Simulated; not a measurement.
# Molecular dynamics, with input and output: CHClFNSi (part 1 of 3)

The run: molecular dynamics of CHClFNSi. Method and program: UKS PBE/def2-SVP.

It belongs to a series of runs on one base structure; here: dynamics from the highest image of the converged band.

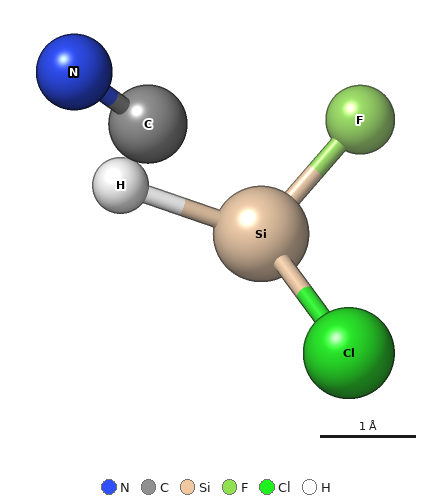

**Figure 1.** The input geometry (ball-and-stick view, seen at a tilt).

The input:
```yaml
crystal:
  periodic: [false, false, false]
  atoms:
    - { symbol: "N", position_ang: [-2.117956, 0.381295, 0.946862] }
    - { symbol: C, position_ang: [-1.042004, 0.211696, 0.483052] }
    - { symbol: Si, position_ang: [0.854078, -0.060497, -0.725858] }
    - { symbol: F, position_ang: [1.764032, 0.999146, 0.121004] }
    - { symbol: Cl, position_ang: [1.268862, -1.962027, -0.01955] }
    - { symbol: H, position_ang: [-0.684913, 0.366286, -0.851609] }
magnetization:
  spin_polarized: true
basis:
  gaussian: { orbitals: def2-SVP }
hamiltonian:
  xc: pbe
md:
  timestep: 0.5
  n_steps: 200
  ensemble: nve
  temperature: 100.0
  initial_velocities: maxwell_boltzmann
  seed: 7124
```

Launched with:
```bash
dft run input.yaml --threads 2 --pin off --max-ram 3072MiB --backend cpu --events-out ev --progress --plain --runs-dir out
```

Output:
```
Engine: dft, x86_64-unknown-linux-gnu
Functional definition: PBE
  parameter kappa = 0.804
  parameter beta = 0.06672455060314922
  exchange = pbe_x(kappa = kappa, mu = beta*pi^2/3)
  correlation = pbe_c(beta = beta)
927 factors; their error is unknown
mean field evaluation 1: about -25625.3690 eV, gradient 4.0e1 eV
mean field evaluation 2: about -25424.5700 eV, gradient 1.5e2 eV
mean field evaluation 4: about -25630.0433 eV, gradient 3.1e1 eV
mean field evaluation 8: about -25634.3060 eV, gradient 2.6e-1 eV
mean field evaluation 16: about -25634.2414 eV, gradient 1.1e-4 eV
mean field -25634.24140059 eV, -942.0409959586 hartree, gradient 2.2e-5 eV, S^2 0.000000; 0 other end points of the search recorded, 0 dependent functions left out
the calculation of the forces begins
reference -25634.24142681 eV, -942.0409969224 hartree; 27, 27 occupied and 56, 56 virtual orbitals, 927 factors
md step     0: t =     0.00 fs  T =   100.0 K  F+E_penalty+E_count = -25634.24140059 eV  E_kin = 0.051704 eV  conserved = -25634.18969659 eV  (34 SCF iters)
these checks for a lower state are left out or cut short: starts, cluster_reference, orbital_swaps, neighbouring_geometries, increment
927 factors; their error is unknown
mean field -25634.24143134 eV, -942.0409970888 hartree, gradient 7.3e-6 eV, S^2 0.000000; 0 other end points of the search recorded, 0 dependent functions left out
the calculation of the forces begins
reference -25634.24145758 eV, -942.0409980530 hartree; 27, 27 occupied and 56, 56 virtual orbitals, 927 factors
md step     1: t =     0.50 fs  T =   100.1 K  F+E_penalty+E_count = -25634.24143134 eV  E_kin = 0.051734 eV  conserved = -25634.18969709 eV  (37 SCF iters)
[... from here on the SCF iterations and repeated set-up lines of each step are left out, up to the last step ...]
md step     2: t =     1.00 fs  T =   100.2 K  F+E_penalty+E_count = -25634.24152530 eV  E_kin = 0.051829 eV  conserved = -25634.18969656 eV  (36 SCF iters)
md step     3: t =     1.50 fs  T =   100.6 K  F+E_penalty+E_count = -25634.24169563 eV  E_kin = 0.052000 eV  conserved = -25634.18969520 eV  (37 SCF iters)
md step     4: t =     2.00 fs  T =   101.1 K  F+E_penalty+E_count = -25634.24196932 eV  E_kin = 0.052276 eV  conserved = -25634.18969333 eV  (37 SCF iters)
md step     5: t =     2.50 fs  T =   101.9 K  F+E_penalty+E_count = -25634.24238274 eV  E_kin = 0.052692 eV  conserved = -25634.18969119 eV  (36 SCF iters)
md step     6: t =     3.00 fs  T =   103.1 K  F+E_penalty+E_count = -25634.24297686 eV  E_kin = 0.053288 eV  conserved = -25634.18968916 eV  (36 SCF iters)
md step     7: t =     3.50 fs  T =   104.6 K  F+E_penalty+E_count = -25634.24379176 eV  E_kin = 0.054104 eV  conserved = -25634.18968756 eV  (37 SCF iters)
md step     8: t =     4.00 fs  T =   106.7 K  F+E_penalty+E_count = -25634.24486170 eV  E_kin = 0.055175 eV  conserved = -25634.18968664 eV  (37 SCF iters)
md step     9: t =     4.50 fs  T =   109.3 K  F+E_penalty+E_count = -25634.24621100 eV  E_kin = 0.056524 eV  conserved = -25634.18968666 eV  (37 SCF iters)
md step    10: t =     5.00 fs  T =   112.5 K  F+E_penalty+E_count = -25634.24785090 eV  E_kin = 0.058163 eV  conserved = -25634.18968769 eV  (37 SCF iters)
md step    11: t =     5.50 fs  T =   116.2 K  F+E_penalty+E_count = -25634.24977822 eV  E_kin = 0.060088 eV  conserved = -25634.18968974 eV  (35 SCF iters)
md step    12: t =     6.00 fs  T =   120.5 K  F+E_penalty+E_count = -25634.25197531 eV  E_kin = 0.062283 eV  conserved = -25634.18969263 eV  (37 SCF iters)
md step    13: t =     6.50 fs  T =   125.2 K  F+E_penalty+E_count = -25634.25441214 eV  E_kin = 0.064716 eV  conserved = -25634.18969633 eV  (37 SCF iters)
md step    14: t =     7.00 fs  T =   130.3 K  F+E_penalty+E_count = -25634.25704909 eV  E_kin = 0.067349 eV  conserved = -25634.18970054 eV  (37 SCF iters)
md step    15: t =     7.50 fs  T =   135.7 K  F+E_penalty+E_count = -25634.25984164 eV  E_kin = 0.070137 eV  conserved = -25634.18970477 eV  (36 SCF iters)
md step    16: t =     8.00 fs  T =   141.3 K  F+E_penalty+E_count = -25634.26274678 eV  E_kin = 0.073038 eV  conserved = -25634.18970866 eV  (36 SCF iters)
md step    17: t =     8.50 fs  T =   147.0 K  F+E_penalty+E_count = -25634.26572983 eV  E_kin = 0.076018 eV  conserved = -25634.18971155 eV  (37 SCF iters)
md step    18: t =     9.00 fs  T =   152.9 K  F+E_penalty+E_count = -25634.26877327 eV  E_kin = 0.079060 eV  conserved = -25634.18971297 eV  (34 SCF iters)
md step    19: t =     9.50 fs  T =   158.9 K  F+E_penalty+E_count = -25634.27188534 eV  E_kin = 0.082173 eV  conserved = -25634.18971212 eV  (36 SCF iters)
md step    20: t =    10.00 fs  T =   165.2 K  F+E_penalty+E_count = -25634.27510962 eV  E_kin = 0.085401 eV  conserved = -25634.18970853 eV  (36 SCF iters)
md step    21: t =    10.50 fs  T =   171.8 K  F+E_penalty+E_count = -25634.27853224 eV  E_kin = 0.088830 eV  conserved = -25634.18970193 eV  (36 SCF iters)
md step    22: t =    11.00 fs  T =   179.1 K  F+E_penalty+E_count = -25634.28228545 eV  E_kin = 0.092593 eV  conserved = -25634.18969224 eV  (36 SCF iters)
md step    23: t =    11.50 fs  T =   187.3 K  F+E_penalty+E_count = -25634.28654571 eV  E_kin = 0.096865 eV  conserved = -25634.18968024 eV  (36 SCF iters)
md step    24: t =    12.00 fs  T =   197.0 K  F+E_penalty+E_count = -25634.29152205 eV  E_kin = 0.101855 eV  conserved = -25634.18966696 eV  (37 SCF iters)
md step    25: t =    12.50 fs  T =   208.5 K  F+E_penalty+E_count = -25634.29743662 eV  E_kin = 0.107782 eV  conserved = -25634.18965453 eV  (36 SCF iters)
md step    26: t =    13.00 fs  T =   222.1 K  F+E_penalty+E_count = -25634.30449554 eV  E_kin = 0.114851 eV  conserved = -25634.18964484 eV  (36 SCF iters)
md step    27: t =    13.50 fs  T =   238.3 K  F+E_penalty+E_count = -25634.31285795 eV  E_kin = 0.123218 eV  conserved = -25634.18963973 eV  (37 SCF iters)
md step    28: t =    14.00 fs  T =   257.2 K  F+E_penalty+E_count = -25634.32260785 eV  E_kin = 0.132967 eV  conserved = -25634.18964036 eV  (35 SCF iters)
md step    29: t =    14.50 fs  T =   278.7 K  F+E_penalty+E_count = -25634.33373708 eV  E_kin = 0.144090 eV  conserved = -25634.18964683 eV  (35 SCF iters)
md step    30: t =    15.00 fs  T =   302.7 K  F+E_penalty+E_count = -25634.34614487 eV  E_kin = 0.156487 eV  conserved = -25634.18965804 eV  (36 SCF iters)
md step    31: t =    15.50 fs  T =   328.8 K  F+E_penalty+E_count = -25634.35965563 eV  E_kin = 0.169984 eV  conserved = -25634.18967198 eV  (36 SCF iters)
md step    32: t =    16.00 fs  T =   356.6 K  F+E_penalty+E_count = -25634.37405120 eV  E_kin = 0.184365 eV  conserved = -25634.18968607 eV  (36 SCF iters)
md step    33: t =    16.50 fs  T =   385.7 K  F+E_penalty+E_count = -25634.38911073 eV  E_kin = 0.199413 eV  conserved = -25634.18969789 eV  (36 SCF iters)
md step    34: t =    17.00 fs  T =   415.7 K  F+E_penalty+E_count = -25634.40464901 eV  E_kin = 0.214943 eV  conserved = -25634.18970561 eV  (36 SCF iters)
md step    35: t =    17.50 fs  T =   446.5 K  F+E_penalty+E_count = -25634.42054597 eV  E_kin = 0.230838 eV  conserved = -25634.18970824 eV  (36 SCF iters)
md step    36: t =    18.00 fs  T =   477.8 K  F+E_penalty+E_count = -25634.43676262 eV  E_kin = 0.247057 eV  conserved = -25634.18970571 eV  (36 SCF iters)
md step    37: t =    18.50 fs  T =   509.9 K  F+E_penalty+E_count = -25634.45334272 eV  E_kin = 0.263644 eV  conserved = -25634.18969881 eV  (34 SCF iters)
md step    38: t =    19.00 fs  T =   542.9 K  F+E_penalty+E_count = -25634.47040113 eV  E_kin = 0.280712 eV  conserved = -25634.18968869 eV  (36 SCF iters)
md step    39: t =    19.50 fs  T =   577.2 K  F+E_penalty+E_count = -25634.48810381 eV  E_kin = 0.298427 eV  conserved = -25634.18967724 eV  (37 SCF iters)
md step    40: t =    20.00 fs  T =   613.1 K  F+E_penalty+E_count = -25634.50664053 eV  E_kin = 0.316974 eV  conserved = -25634.18966612 eV  (37 SCF iters)
md step    41: t =    20.50 fs  T =   650.9 K  F+E_penalty+E_count = -25634.52619667 eV  E_kin = 0.336539 eV  conserved = -25634.18965726 eV  (37 SCF iters)
md step    42: t =    21.00 fs  T =   691.0 K  F+E_penalty+E_count = -25634.54692435 eV  E_kin = 0.357272 eV  conserved = -25634.18965223 eV  (36 SCF iters)
md step    43: t =    21.50 fs  T =   733.5 K  F+E_penalty+E_count = -25634.56891710 eV  E_kin = 0.379265 eV  conserved = -25634.18965230 eV  (35 SCF iters)
md step    44: t =    22.00 fs  T =   778.5 K  F+E_penalty+E_count = -25634.59218990 eV  E_kin = 0.402532 eV  conserved = -25634.18965828 eV  (35 SCF iters)
md step    45: t =    22.50 fs  T =   825.8 K  F+E_penalty+E_count = -25634.61666764 eV  E_kin = 0.426997 eV  conserved = -25634.18967017 eV  (34 SCF iters)
md step    46: t =    23.00 fs  T =   875.2 K  F+E_penalty+E_count = -25634.64218584 eV  E_kin = 0.452499 eV  conserved = -25634.18968702 eV  (35 SCF iters)
md step    47: t =    23.50 fs  T =   926.0 K  F+E_penalty+E_count = -25634.66850655 eV  E_kin = 0.478800 eV  conserved = -25634.18970674 eV  (35 SCF iters)
md step    48: t =    24.00 fs  T =   977.9 K  F+E_penalty+E_count = -25634.69535167 eV  E_kin = 0.505625 eV  conserved = -25634.18972621 eV  (36 SCF iters)
md step    49: t =    24.50 fs  T =  1030.3 K  F+E_penalty+E_count = -25634.72245145 eV  E_kin = 0.532710 eV  conserved = -25634.18974186 eV  (36 SCF iters)
md step    50: t =    25.00 fs  T =  1082.8 K  F+E_penalty+E_count = -25634.74959971 eV  E_kin = 0.559850 eV  conserved = -25634.18974990 eV  (36 SCF iters)
md step    51: t =    25.50 fs  T =  1135.2 K  F+E_penalty+E_count = -25634.77670366 eV  E_kin = 0.586955 eV  conserved = -25634.18974899 eV  (35 SCF iters)
md step    52: t =    26.00 fs  T =  1187.7 K  F+E_penalty+E_count = -25634.80380501 eV  E_kin = 0.614065 eV  conserved = -25634.18974003 eV  (35 SCF iters)
md step    53: t =    26.50 fs  T =  1240.4 K  F+E_penalty+E_count = -25634.83106128 eV  E_kin = 0.641334 eV  conserved = -25634.18972719 eV  (35 SCF iters)
md step    54: t =    27.00 fs  T =  1293.8 K  F+E_penalty+E_count = -25634.85868142 eV  E_kin = 0.668965 eV  conserved = -25634.18971641 eV  (35 SCF iters)
md step    55: t =    27.50 fs  T =  1348.3 K  F+E_penalty+E_count = -25634.88683495 eV  E_kin = 0.697122 eV  conserved = -25634.18971325 eV  (34 SCF iters)
md step    56: t =    28.00 fs  T =  1403.9 K  F+E_penalty+E_count = -25634.91556918 eV  E_kin = 0.725849 eV  conserved = -25634.18972027 eV  (35 SCF iters)
md step    57: t =    28.50 fs  T =  1460.3 K  F+E_penalty+E_count = -25634.94477301 eV  E_kin = 0.755037 eV  conserved = -25634.18973582 eV  (35 SCF iters)
md step    58: t =    29.00 fs  T =  1517.2 K  F+E_penalty+E_count = -25634.97420637 eV  E_kin = 0.784452 eV  conserved = -25634.18975432 eV  (35 SCF iters)
md step    59: t =    29.50 fs  T =  1574.0 K  F+E_penalty+E_count = -25635.00358564 eV  E_kin = 0.813816 eV  conserved = -25634.18976930 eV  (35 SCF iters)
md step    60: t =    30.00 fs  T =  1630.3 K  F+E_penalty+E_count = -25635.03268483 eV  E_kin = 0.842909 eV  conserved = -25634.18977603 eV  (35 SCF iters)
md step    61: t =    30.50 fs  T =  1685.8 K  F+E_penalty+E_count = -25635.06140819 eV  E_kin = 0.871635 eV  conserved = -25634.18977364 eV  (35 SCF iters)
md step    62: t =    31.00 fs  T =  1740.8 K  F+E_penalty+E_count = -25635.08980369 eV  E_kin = 0.900038 eV  conserved = -25634.18976553 eV  (34 SCF iters)
md step    63: t =    31.50 fs  T =  1795.3 K  F+E_penalty+E_count = -25635.11801389 eV  E_kin = 0.928257 eV  conserved = -25634.18975734 eV  (35 SCF iters)
md step    64: t =    32.00 fs  T =  1849.8 K  F+E_penalty+E_count = -25635.14618845 eV  E_kin = 0.956433 eV  conserved = -25634.18975497 eV  (35 SCF iters)
md step    65: t =    32.50 fs  T =  1904.4 K  F+E_penalty+E_count = -25635.17439159 eV  E_kin = 0.984629 eV  conserved = -25634.18976256 eV  (35 SCF iters)
md step    66: t =    33.00 fs  T =  1958.8 K  F+E_penalty+E_count = -25635.20253731 eV  E_kin = 1.012756 eV  conserved = -25634.18978097 eV  (34 SCF iters)
md step    67: t =    33.50 fs  T =  2012.5 K  F+E_penalty+E_count = -25635.23037352 eV  E_kin = 1.040566 eV  conserved = -25634.18980779 eV  (34 SCF iters)
md step    68: t =    34.00 fs  T =  2065.0 K  F+E_penalty+E_count = -25635.25751992 eV  E_kin = 1.067682 eV  conserved = -25634.18983761 eV  (35 SCF iters)
md step    69: t =    34.50 fs  T =  2115.3 K  F+E_penalty+E_count = -25635.28355215 eV  E_kin = 1.093689 eV  conserved = -25634.18986340 eV  (34 SCF iters)
md step    70: t =    35.00 fs  T =  2162.8 K  F+E_penalty+E_count = -25635.30811234 eV  E_kin = 1.118234 eV  conserved = -25634.18987816 eV  (34 SCF iters)
md step    71: t =    35.50 fs  T =  2207.1 K  F+E_penalty+E_count = -25635.33101831 eV  E_kin = 1.141142 eV  conserved = -25634.18987674 eV  (34 SCF iters)
md step    72: t =    36.00 fs  T =  2248.3 K  F+E_penalty+E_count = -25635.35234025 eV  E_kin = 1.162482 eV  conserved = -25634.18985815 eV  (35 SCF iters)
md step    73: t =    36.50 fs  T =  2287.2 K  F+E_penalty+E_count = -25635.37241314 eV  E_kin = 1.182587 eV  conserved = -25634.18982652 eV  (34 SCF iters)
md step    74: t =    37.00 fs  T =  2324.7 K  F+E_penalty+E_count = -25635.39176816 eV  E_kin = 1.201977 eV  conserved = -25634.18979084 eV  (34 SCF iters)
md step    75: t =    37.50 fs  T =  2362.0 K  F+E_penalty+E_count = -25635.41098955 eV  E_kin = 1.221227 eV  conserved = -25634.18976242 eV  (33 SCF iters)
md step    76: t =    38.00 fs  T =  2399.8 K  F+E_penalty+E_count = -25635.43053696 eV  E_kin = 1.240786 eV  conserved = -25634.18975101 eV  (34 SCF iters)
md step    77: t =    38.50 fs  T =  2438.6 K  F+E_penalty+E_count = -25635.45059454 eV  E_kin = 1.260834 eV  conserved = -25634.18976072 eV  (35 SCF iters)
md step    78: t =    39.00 fs  T =  2478.0 K  F+E_penalty+E_count = -25635.47100723 eV  E_kin = 1.281219 eV  conserved = -25634.18978832 eV  (35 SCF iters)
md step    79: t =    39.50 fs  T =  2517.2 K  F+E_penalty+E_count = -25635.49133144 eV  E_kin = 1.301507 eV  conserved = -25634.18982435 eV  (35 SCF iters)
md step    80: t =    40.00 fs  T =  2555.2 K  F+E_penalty+E_count = -25635.51098115 eV  E_kin = 1.321124 eV  conserved = -25634.18985706 eV  (35 SCF iters)
md step    81: t =    40.50 fs  T =  2590.8 K  F+E_penalty+E_count = -25635.52941099 eV  E_kin = 1.339534 eV  conserved = -25634.18987675 eV  (35 SCF iters)
md step    82: t =    41.00 fs  T =  2623.4 K  F+E_penalty+E_count = -25635.54626910 eV  E_kin = 1.356390 eV  conserved = -25634.18987871 eV  (35 SCF iters)
md step    83: t =    41.50 fs  T =  2652.8 K  F+E_penalty+E_count = -25635.56147176 eV  E_kin = 1.371607 eV  conserved = -25634.18986451 eV  (35 SCF iters)
md step    84: t =    42.00 fs  T =  2679.4 K  F+E_penalty+E_count = -25635.57518387 eV  E_kin = 1.385343 eV  conserved = -25634.18984048 eV  (35 SCF iters)
md step    85: t =    42.50 fs  T =  2703.7 K  F+E_penalty+E_count = -25635.58772320 eV  E_kin = 1.397908 eV  conserved = -25634.18981523 eV  (35 SCF iters)
md step    86: t =    43.00 fs  T =  2726.3 K  F+E_penalty+E_count = -25635.59942575 eV  E_kin = 1.409629 eV  conserved = -25634.18979722 eV  (35 SCF iters)
md step    87: t =    43.50 fs  T =  2747.8 K  F+E_penalty+E_count = -25635.61051606 eV  E_kin = 1.420724 eV  conserved = -25634.18979191 eV  (35 SCF iters)
md step    88: t =    44.00 fs  T =  2768.1 K  F+E_penalty+E_count = -25635.62102534 eV  E_kin = 1.431225 eV  conserved = -25634.18979989 eV  (35 SCF iters)
md step    89: t =    44.50 fs  T =  2787.0 K  F+E_penalty+E_count = -25635.63078646 eV  E_kin = 1.440970 eV  conserved = -25634.18981626 eV  (35 SCF iters)
md step    90: t =    45.00 fs  T =  2803.8 K  F+E_penalty+E_count = -25635.63951381 eV  E_kin = 1.449682 eV  conserved = -25634.18983200 eV  (35 SCF iters)
md step    91: t =    45.50 fs  T =  2818.2 K  F+E_penalty+E_count = -25635.64694556 eV  E_kin = 1.457108 eV  conserved = -25634.18983723 eV  (35 SCF iters)
md step    92: t =    46.00 fs  T =  2829.9 K  F+E_penalty+E_count = -25635.65299662 eV  E_kin = 1.463171 eV  conserved = -25634.18982563 eV  (35 SCF iters)
md step    93: t =    46.50 fs  T =  2839.3 K  F+E_penalty+E_count = -25635.65785267 eV  E_kin = 1.468054 eV  conserved = -25634.18979835 eV  (34 SCF iters)
md step    94: t =    47.00 fs  T =  2847.3 K  F+E_penalty+E_count = -25635.66194728 eV  E_kin = 1.472182 eV  conserved = -25634.18976489 eV  (34 SCF iters)
md step    95: t =    47.50 fs  T =  2854.9 K  F+E_penalty+E_count = -25635.66581187 eV  E_kin = 1.476072 eV  conserved = -25634.18973974 eV  (34 SCF iters)
md step    96: t =    48.00 fs  T =  2862.7 K  F+E_penalty+E_count = -25635.66985455 eV  E_kin = 1.480120 eV  conserved = -25634.18973469 eV  (34 SCF iters)
md step    97: t =    48.50 fs  T =  2871.0 K  F+E_penalty+E_count = -25635.67417710 eV  E_kin = 1.484424 eV  conserved = -25634.18975279 eV  (34 SCF iters)
md step    98: t =    49.00 fs  T =  2879.4 K  F+E_penalty+E_count = -25635.67852702 eV  E_kin = 1.488741 eV  conserved = -25634.18978615 eV  (35 SCF iters)
md step    99: t =    49.50 fs  T =  2886.8 K  F+E_penalty+E_count = -25635.68241613 eV  E_kin = 1.492596 eV  conserved = -25634.18981995 eV  (34 SCF iters)
md step   100: t =    50.00 fs  T =  2892.4 K  F+E_penalty+E_count = -25635.68534765 eV  E_kin = 1.495508 eV  conserved = -25634.18983940 eV  (35 SCF iters)
md step   101: t =    50.50 fs  T =  2895.7 K  F+E_penalty+E_count = -25635.68704391 eV  E_kin = 1.497208 eV  conserved = -25634.18983631 eV  (34 SCF iters)
md step   102: t =    51.00 fs  T =  2896.8 K  F+E_penalty+E_count = -25635.68757704 eV  E_kin = 1.497766 eV  conserved = -25634.18981106 eV  (35 SCF iters)
md step   103: t =    51.50 fs  T =  2896.5 K  F+E_penalty+E_count = -25635.68736438 eV  E_kin = 1.497593 eV  conserved = -25634.18977156 eV  (35 SCF iters)
md step   104: t =    52.00 fs  T =  2895.9 K  F+E_penalty+E_count = -25635.68704719 eV  E_kin = 1.497318 eV  conserved = -25634.18972923 eV  (34 SCF iters)
md step   105: t =    52.50 fs  T =  2896.5 K  F+E_penalty+E_count = -25635.68731041 eV  E_kin = 1.497615 eV  conserved = -25634.18969542 eV  (34 SCF iters)
md step   106: t =    53.00 fs  T =  2899.2 K  F+E_penalty+E_count = -25635.68870356 eV  E_kin = 1.499026 eV  conserved = -25634.18967803 eV  (35 SCF iters)
md step   107: t =    53.50 fs  T =  2904.7 K  F+E_penalty+E_count = -25635.69151251 eV  E_kin = 1.501832 eV  conserved = -25634.18968004 eV  (35 SCF iters)
md step   108: t =    54.00 fs  T =  2912.8 K  F+E_penalty+E_count = -25635.69570902 eV  E_kin = 1.506010 eV  conserved = -25634.18969912 eV  (35 SCF iters)
```

Timing: the PBE/def2-SVP dynamics run behind this (6 atoms in its input) took 4.5 min of wall time on 2 threads of AMD EPYC 7R13 (Zen 3), with a peak memory of 0.18 GiB. The host was shared, and the program was a development build.
